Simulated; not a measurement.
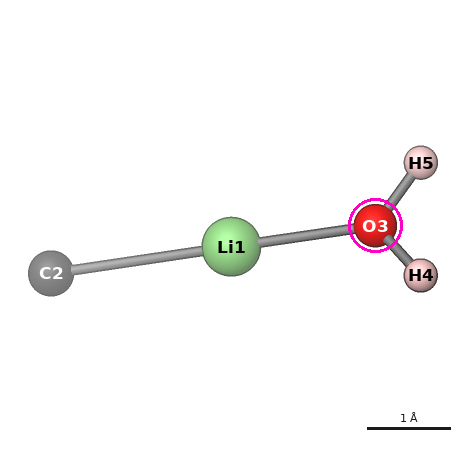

Orthographic view. Depth is shown by fading: the farther an atom, the more it takes the colour of the background. State: charge +1, singlet. Computed geometry: PBE0-D4/def2-TZVP optimisation. No frequency run is at hand to confirm it as a minimum.

> Which atoms are bonded to the circled atom?

The circled atom is O3; it is bonded to Li1, H4, H5.

> Which atom is farthest from the viewer?

C2, 0.9 Å behind the mean position.

> Which atom is nearest the viewer?

H4, 0.8 Å in front of the mean position.

Run time: the PBE0-D4/def2-TZVP run behind this (5 atoms in its input) took 4.6 s (wall time) on 2 threads of Arm Neoverse V2. The host was shared with other jobs. The program was a development build.
